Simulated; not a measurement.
# Layer-resolved density of states of O/Ta(110)

The density of states of O/Ta(110), projected onto the atoms of each layer (PBE, 6 × 6 k-points in the plane). Symbols along the top name the layers, the dashed line is the Fermi level. The brightest or darkest 1 % of values share one colour.

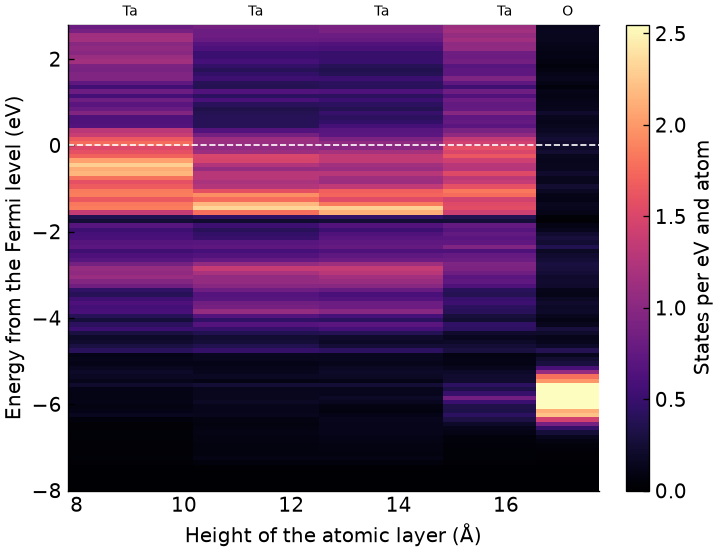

The filled O states in this window gather around −5.9 eV: 79 % of them lie within 0.75 eV of it. Within 1 eV of the Fermi level the Ta layer at 9.0 Å has the most states, 1.45 per eV and atom, and the O layer at 17.1 Å (one atom a cell, where full layers have four) the fewest, 0.17. There is one O atom to 31.0 Å² of surface. O sits on the upper face alone, in hollows; whether it would rather sit elsewhere isn't told here. The lower face is bare. Only some of the empty bands were computed, so the map stops below the last of them and may lack states near its top. Spin–orbit coupling is left out.

Cost of the run (relaxation of atoms and DOS, PBE, Ta16O, 17 atoms, k-mesh 6×6×1, cutoff 420 eV): 6.2 min of wall time on 4 threads of AMD EPYC 7R43 (Zen 3), shared host.
